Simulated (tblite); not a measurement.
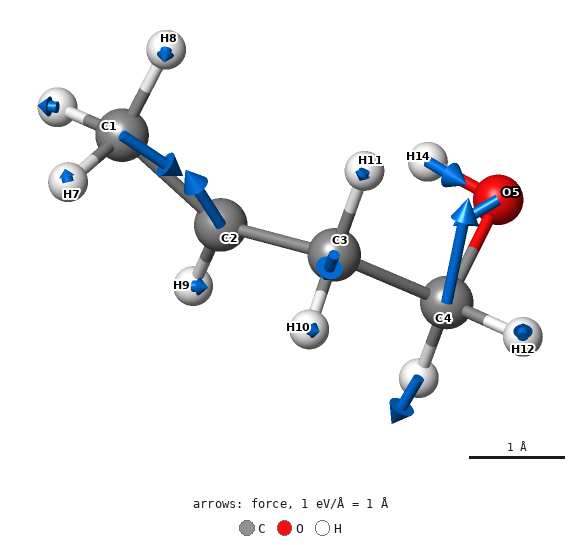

Starting geometry of C4H9O (multiplicity 2) with the computed forces as blue arrows. A ball-and-stick model, seen from a free direction.

All numbers below come from GFN2-xTB geometry optimisation, gas phase in tblite. 

Question: Is this structure relaxed? If not, where do the atoms go?

Answer: It isn't relaxed: the largest force vector, on a C atom, is 1.18 eV/Å. The final displacements have little in common with the starting forces (cosine between the two patterns 0.09). An H atom moves most after the best rigid fit: 0.86 Å. By element the largest moves are H 0.86 Å, O 0.53 Å, C 0.50 Å. Among the contacts that change: C–C 1.506 → 1.479 Å, C–O 1.429 → 1.403 Å, C–H 1.082 → 1.095 Å, H–O 0.978 → 0.965 Å. Bond angles that change, for instance: C–C–C 119.0° → 123.1°, H–C–H 109.0° → 105.8°, C–C–H 111.8° → 109.0°. Groups turn about C–C by about 45°, C–C by about 35°. After 103 geometry steps the energy has fallen by 1.80 kcal/mol. Cost: 0.36 s on 1 thread of Arm Neoverse V1 (shared host).
